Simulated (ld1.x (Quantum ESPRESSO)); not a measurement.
# An ultrasoft potential for niobium, from input to tests, part 2 of 2

Aim: build the potential from the settings below, then test how well it stands in for the atom: other configurations, scattering, ghost states and the plane-wave cutoff that it needs.

ld1.x (Quantum ESPRESSO) 7.5; PBEsol, scalar-relativistic. Step numbers count through all parts.

### Step 3. Configuration tests

Nb.test.in reads:

```
 &input
   title='Nb', zed=41., rel=1, dft='PBESOL', iswitch=2,
   config='[Kr] 4d4 5s1 5p0'
 /
 &test
   file_pseudo='Nb.UPF', nconf=8,
   configts(1)='4s2 4p6 4d4 5s1 5p0',
   configts(2)='4s2 4p6 4d4 5s0 5p0',
   configts(3)='4s2 4p6 4d3 5s0 5p0',
   configts(4)='4s2 4p6 4d2 5s0 5p0',
   configts(5)='4s2 4p6 4d5 5s0 5p0',
   configts(6)='4s1 4p6 4d4 5s1 5p0',
   configts(7)='4s2 4p6 4d3 5s1 5p0',
   configts(8)='4s2 4p6 4d3 5s1 5p1'
 /
```

The run is started by

```bash
$ ld1.x < Nb.test.in > Nb.test.out
```

Nb.test.out, the pseudopotential blocks, each with the warnings that came before it:

```text
     Warning: convergence not achieved
     ---------------------- Testing the pseudopotential ----------------------

     Nb
     scalar relativistic calculation

     atomic number is 41.00   valence charge is 13.00
     dft =PBESOL   lsd =0 sic =0 latt =0  beta=0.20 tr2=1.0E-14
     mesh =1227 r(mesh) = 100.62774 xmin = -7.00 dx = 0.01250

     n l     nl             e AE (Ry)        e PS (Ry)    De AE-PS (Ry)
     1 0     4S   1( 2.00)       -4.28870       -4.28867       -0.00003
     2 1     4P   1( 6.00)       -2.53511       -2.53510       -0.00002
     3 2     4D   1( 4.00)       -0.22458       -0.22457       -0.00000
     2 0     5S   1( 1.00)       -0.29496       -0.29495       -0.00001
     3 1     5P   1( 0.00)       -0.07976       -0.07976        0.00001

     eps = 7.6E-13  iter =201

     Etot =   -7634.997112 Ry,   -3817.498556 Ha, -103879.427706 eV
     Etotps =  -114.174307 Ry,     -57.087153 Ha,   -1553.420579 eV

     Ekin =      24.321689 Ry,      12.160845 Ha,     330.913443 eV
     Encl =    -229.574770 Ry,    -114.787385 Ha,   -3123.523869 eV
     Ehrt =      93.209286 Ry,      46.604643 Ha,    1268.176940 eV
     Ecxc =     -13.082385 Ry,      -6.541192 Ha,    -177.994914 eV
     Epseu=      10.951873 Ry,       5.475936 Ha,     149.007820 eV

     ---------------------- End of pseudopotential test ----------------------

     Warning: convergence not achieved
     ---------------------- Testing the pseudopotential ----------------------

     Nb
     scalar relativistic calculation

     atomic number is 41.00   valence charge is 13.00
     dft =PBESOL   lsd =0 sic =0 latt =0  beta=0.20 tr2=1.0E-14
     mesh =1227 r(mesh) = 100.62774 xmin = -7.00 dx = 0.01250

     n l     nl             e AE (Ry)        e PS (Ry)    De AE-PS (Ry)
     1 0     4S   1( 2.00)       -4.75904       -4.77821        0.01916  !
     2 1     4P   1( 6.00)       -3.00825       -3.01627        0.00802  !
     3 2     4D   1( 4.00)       -0.68389       -0.68349       -0.00040
     2 0     5S   1( 0.00)       -0.69013       -0.69958        0.00945  !
     3 1     5P   1( 0.00)       -0.41601       -0.40694       -0.00907  !

     eps = 4.4E-13  iter =201

     Etot =   -7634.508194 Ry,   -3817.254097 Ha, -103872.775634 eV
     Etotps =  -113.682096 Ry,     -56.841048 Ha,   -1546.723706 eV
     dEtot_ae =       0.488918 Ry
     dEtot_ps =       0.492211 Ry,   Delta E=      -0.003293 Ry

     Ekin =      22.681629 Ry,      11.340814 Ha,     308.599278 eV
     Encl =    -223.128628 Ry,    -111.564314 Ha,   -3035.819633 eV
     Ehrt =      87.233635 Ry,      43.616817 Ha,    1186.874064 eV
     Ecxc =     -12.859926 Ry,      -6.429963 Ha,    -174.968201 eV
     Epseu=      12.391194 Ry,       6.195597 Ha,     168.590786 eV

     ---------------------- End of pseudopotential test ----------------------

     Warning: convergence not achieved
     ---------------------- Testing the pseudopotential ----------------------

     Nb
     scalar relativistic calculation

     atomic number is 41.00   valence charge is 13.00
     dft =PBESOL   lsd =0 sic =0 latt =0  beta=0.20 tr2=1.0E-14
     mesh =1227 r(mesh) = 100.62774 xmin = -7.00 dx = 0.01250

     n l     nl             e AE (Ry)        e PS (Ry)    De AE-PS (Ry)
     1 0     4S   1( 2.00)       -5.57327       -5.60010        0.02683  !
     2 1     4P   1( 6.00)       -3.80928       -3.82325        0.01397  !
     3 2     4D   1( 3.00)       -1.40228       -1.40603        0.00375
     2 0     5S   1( 0.00)       -1.23580       -1.25342        0.01761  !
     3 1     5P   1( 0.00)       -0.88659       -0.87747       -0.00912  !

     eps = 5.3E-12  iter =201

     Etot =   -7633.477140 Ry,   -3816.738570 Ha, -103858.747435 eV
     Etotps =  -112.649832 Ry,     -56.324916 Ha,   -1532.679045 eV
     dEtot_ae =       1.519972 Ry
     dEtot_ps =       1.524475 Ry,   Delta E=      -0.004503 Ry

     Ekin =      21.633854 Ry,      10.816927 Ha,     294.343574 eV
     Encl =    -212.242196 Ry,    -106.121098 Ha,   -2887.702192 eV
     Ehrt =      78.021852 Ry,      39.010926 Ha,    1061.541374 eV
     Ecxc =     -12.198402 Ry,      -6.099201 Ha,    -165.967708 eV
     Epseu=      12.135060 Ry,       6.067530 Ha,     165.105908 eV

     ---------------------- End of pseudopotential test ----------------------

     Warning: convergence not achieved
     ---------------------- Testing the pseudopotential ----------------------

     Nb
     scalar relativistic calculation

     atomic number is 41.00   valence charge is 13.00
     dft =PBESOL   lsd =0 sic =0 latt =0  beta=0.20 tr2=1.0E-14
     mesh =1227 r(mesh) = 100.62774 xmin = -7.00 dx = 0.01250

     n l     nl             e AE (Ry)        e PS (Ry)    De AE-PS (Ry)
     1 0     4S   1( 2.00)       -6.53224       -6.58685        0.05461  !
     2 1     4P   1( 6.00)       -4.74700       -4.77925        0.03225  !
     3 2     4D   1( 2.00)       -2.24627       -2.26380        0.01753  !
     2 0     5S   1( 0.00)       -1.86517       -1.91551        0.05035  !
     3 1     5P   1( 0.00)       -1.44550       -1.44416       -0.00135

     eps = 2.8E-12  iter =201

     Etot =   -7631.661960 Ry,   -3815.830980 Ha, -103834.050648 eV
     Etotps =  -110.825347 Ry,     -55.412674 Ha,   -1507.855662 eV
     dEtot_ae =       3.335152 Ry
     dEtot_ps =       3.348960 Ry,   Delta E=      -0.013807 Ry

     Ekin =      20.195660 Ry,      10.097830 Ha,     274.775954 eV
     Encl =    -198.964485 Ry,     -99.482243 Ha,   -2707.049726 eV
     Ehrt =      67.914281 Ry,      33.957141 Ha,     924.020867 eV
     Ecxc =     -11.358501 Ry,      -5.679251 Ha,    -154.540280 eV
     Epseu=      11.387698 Ry,       5.693849 Ha,     154.937523 eV

     ---------------------- End of pseudopotential test ----------------------

     Warning: convergence not achieved
     ---------------------- Testing the pseudopotential ----------------------

     Nb
     scalar relativistic calculation

     atomic number is 41.00   valence charge is 13.00
     dft =PBESOL   lsd =0 sic =0 latt =0  beta=0.20 tr2=1.0E-14
     mesh =1227 r(mesh) = 100.62774 xmin = -7.00 dx = 0.01250

     n l     nl             e AE (Ry)        e PS (Ry)    De AE-PS (Ry)
     1 0     4S   1( 2.00)       -4.15551       -4.17590        0.02039  !
     2 1     4P   1( 6.00)       -2.40907       -2.41709        0.00803  !
     3 2     4D   1( 5.00)       -0.14045       -0.13940       -0.00106
     2 0     5S   1( 0.00)       -0.25571       -0.26291        0.00720  !
     3 1     5P   1( 0.00)       -0.06172       -0.05729       -0.00443

     eps = 6.6E-13  iter =201

     Etot =   -7634.902775 Ry,   -3817.451387 Ha, -103878.144176 eV
     Etotps =  -114.075700 Ry,     -57.037850 Ha,   -1552.078962 eV
     dEtot_ae =       0.094338 Ry
     dEtot_ps =       0.098607 Ry,   Delta E=      -0.004269 Ry

     Ekin =      23.267268 Ry,      11.633634 Ha,     316.567303 eV
     Encl =    -230.984936 Ry,    -115.492468 Ha,   -3142.710161 eV
     Ehrt =      94.600650 Ry,      47.300325 Ha,    1287.107410 eV
     Ecxc =     -13.285896 Ry,      -6.642948 Ha,    -180.763830 eV
     Epseu=      12.327216 Ry,       6.163608 Ha,     167.720316 eV

     ---------------------- End of pseudopotential test ----------------------

     ---------------------- Testing the pseudopotential ----------------------

     Nb
     scalar relativistic calculation

     atomic number is 41.00   valence charge is 13.00
     dft =PBESOL   lsd =0 sic =0 latt =0  beta=0.20 tr2=1.0E-14
     mesh =1227 r(mesh) = 100.62774 xmin = -7.00 dx = 0.01250

     n l     nl             e AE (Ry)        e PS (Ry)    De AE-PS (Ry)
     1 0     4S   1( 1.00)       -5.15792       -5.15824        0.00032
     2 1     4P   1( 6.00)       -3.37239       -3.36385       -0.00855  !
     3 2     4D   1( 4.00)       -0.92836       -0.92277       -0.00559  !
     2 0     5S   1( 1.00)       -0.79429       -0.80959        0.01530  !
     3 1     5P   1( 0.00)       -0.48594       -0.47038       -0.01555  !

     eps = 7.6E-15  iter = 82

     Etot =   -7630.294639 Ry,   -3815.147319 Ha, -103815.447290 eV
     Etotps =  -109.468466 Ry,     -54.734233 Ha,   -1489.394358 eV
     dEtot_ae =       4.702474 Ry
     dEtot_ps =       4.705841 Ry,   Delta E=      -0.003367 Ry

     Ekin =      24.017358 Ry,      12.008679 Ha,     326.772805 eV
     Encl =    -217.572163 Ry,    -108.786081 Ha,   -2960.220082 eV
     Ehrt =      83.387865 Ry,      41.693932 Ha,    1134.549695 eV
     Ecxc =     -12.268688 Ry,      -6.134344 Ha,    -166.923998 eV
     Epseu=      12.967162 Ry,       6.483581 Ha,     176.427221 eV

     ---------------------- End of pseudopotential test ----------------------

     ---------------------- Testing the pseudopotential ----------------------

     Nb
     scalar relativistic calculation

     atomic number is 41.00   valence charge is 13.00
     dft =PBESOL   lsd =0 sic =0 latt =0  beta=0.20 tr2=1.0E-14
     mesh =1227 r(mesh) = 100.62774 xmin = -7.00 dx = 0.01250

     n l     nl             e AE (Ry)        e PS (Ry)    De AE-PS (Ry)
     1 0     4S   1( 2.00)       -4.98107       -4.97673       -0.00434
     2 1     4P   1( 6.00)       -3.21809       -3.21807       -0.00001
     3 2     4D   1( 3.00)       -0.83966       -0.84175        0.00209
     2 0     5S   1( 1.00)       -0.77431       -0.77136       -0.00295
     3 1     5P   1( 0.00)       -0.47711       -0.48662        0.00951  !

     eps = 7.4E-15  iter = 40

     Etot =   -7634.479805 Ry,   -3817.239903 Ha, -103872.389382 eV
     Etotps =  -113.656060 Ry,     -56.828030 Ha,   -1546.369470 eV
     dEtot_ae =       0.517307 Ry
     dEtot_ps =       0.518247 Ry,   Delta E=      -0.000940 Ry

     Ekin =      24.151294 Ry,      12.075647 Ha,     328.595089 eV
     Encl =    -220.546410 Ry,    -110.273205 Ha,   -3000.686775 eV
     Ehrt =      84.933351 Ry,      42.466675 Ha,    1155.577104 eV
     Ecxc =     -12.512007 Ry,      -6.256003 Ha,    -170.234523 eV
     Epseu=      10.317713 Ry,       5.158856 Ha,     140.379636 eV

     ---------------------- End of pseudopotential test ----------------------

     Warning: convergence not achieved
     ---------------------- Testing the pseudopotential ----------------------

     Nb
     scalar relativistic calculation

     atomic number is 41.00   valence charge is 13.00
     dft =PBESOL   lsd =0 sic =0 latt =0  beta=0.20 tr2=1.0E-14
     mesh =1227 r(mesh) = 100.62774 xmin = -7.00 dx = 0.01250

     n l     nl             e AE (Ry)        e PS (Ry)    De AE-PS (Ry)
     1 0     4S   1( 2.00)       -4.56277       -4.57490        0.01213  !
     2 1     4P   1( 6.00)       -2.79895       -2.80426        0.00531  !
     3 2     4D   1( 3.00)       -0.42647       -0.42668        0.00020
     2 0     5S   1( 1.00)       -0.40414       -0.41002        0.00589  !
     3 1     5P   1( 1.00)       -0.15294       -0.14932       -0.00362

     eps = 8.1E-13  iter =201

     Etot =   -7634.790504 Ry,   -3817.395252 Ha, -103876.616654 eV
     Etotps =  -113.965935 Ry,     -56.982967 Ha,   -1550.585535 eV
     dEtot_ae =       0.206609 Ry
     dEtot_ps =       0.208372 Ry,   Delta E=      -0.001763 Ry

     Ekin =      25.251356 Ry,      12.625678 Ha,     343.562204 eV
     Encl =    -225.614529 Ry,    -112.807264 Ha,   -3069.642042 eV
     Ehrt =      90.067526 Ry,      45.033763 Ha,    1225.431115 eV
     Ecxc =     -12.766711 Ry,      -6.383356 Ha,    -173.699955 eV
     Epseu=       9.096423 Ry,       4.548212 Ha,     123.763143 eV

     ---------------------- End of pseudopotential test ----------------------
```

The tests as a table, with energies relative to 4s2 4p6 4d4 5s1 5p0. A star marks tests that logged a warning.

```csv
valence configuration,charge,ΔE all-electron (eV),error AE − PS (meV)
4s2 4p6 4d4 5s0 5p0 *,+1,6.652,-45
4s2 4p6 4d3 5s0 5p0 *,+2,20.680,-61
4s2 4p6 4d2 5s0 5p0 *,+3,45.377,-188
4s2 4p6 4d5 5s0 5p0 *,0,1.284,-58
4s1 4p6 4d4 5s1 5p0,+1,63.980,-46
4s2 4p6 4d3 5s1 5p0,+1,7.038,-13
4s2 4p6 4d3 5s1 5p1 *,0,2.811,-24
```

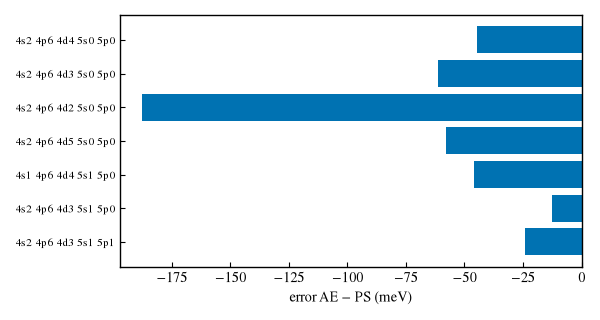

Error of the potential in each test configuration.

### Step 4. Scattering by logarithmic derivatives

Taken from the files of the generation run. The phase is arctan(r·u′/u) with u = r·R, unwrapped, with energies in Ry. A pole is an energy at which the radial function vanishes at the test radius. The pseudo phase is shifted by a multiple of π to meet the all-electron one at the reference energy. Levels narrower than the energy grid can be missing from the poles. Left out: p, where the overlap operator is not positive , so their phases aren't trusted. The last column is the largest difference on the grid between −1 and +1 Ry.

| channel | radius (bohr) | reference (Ry) | poles AE | poles PS | window around the reference with phases within 0.05 rad (Ry) | largest difference near zero (rad) |
| --- | --- | --- | --- | --- | --- | --- |
| s | 2.98 | -0.29 | -4.27, 1.69 | -4.27, 1.70 | below 4.3 | 0.000 |
| d | 2.98 | -0.22 | 0.15, 4.63 | 0.15, 4.63 | the whole range | 0.002 |

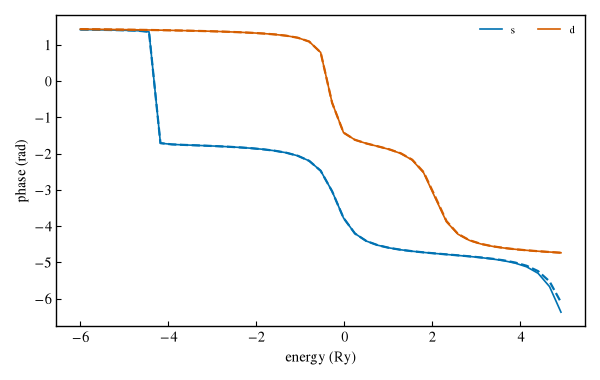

Phases by channel: all-electron solid, pseudo dashed.

### Step 5. Cutoff and ghost test in a Bessel basis

A separate test, outside the generator: the pseudo-atom's Hamiltonian at the reference potential is diagonalised in spherical Bessel functions j_l(qr) that vanish at 20 bohr, with q² up to the cutoff.

No cutoffs are read. The overlap operator is not positive in p (lowest eigenvalue -2.408), so the test is not defined there. The ghost test is not conclusive.

### Step 6. Results

The summary covers parts 1 to 2.

| quantity | value |
| --- | --- |
| cutoffs | not determined |
| bound ghosts | not determined |
| largest test error (AE − PS) | -188 meV, for 4s2 4p6 4d2 5s0 5p0 (one of 6 tests with a warning) |
| largest phase difference near zero energy, channels read | 0.002 rad |
| lowest eigenvalue of the overlap (Bessel basis) | -2.408 (p) |
| density cutoff estimated by the generator | 120 Ry |

What this shows: The overlap operator is not positive definite in p, so a plane-wave run would break down once the basis is large enough. The worst unpolarised test, 4s2 4p6 4d2 5s0 5p0, is off by 188 meV on 45.4 eV; by total energies transferability rates as poor. That test lies far up in energy; among those under 40 eV, nearer to bonding, the largest error is 61 meV. No cutoffs are read. Ghosts could not be judged. Near zero energy the phases of the channels with partial waves that could be evaluated agree within 0.002 rad.

The calculation behind this took 4.7 s (wall time) on one thread of Arm Neoverse V1. The machine was shared with other jobs, which can slow a run.
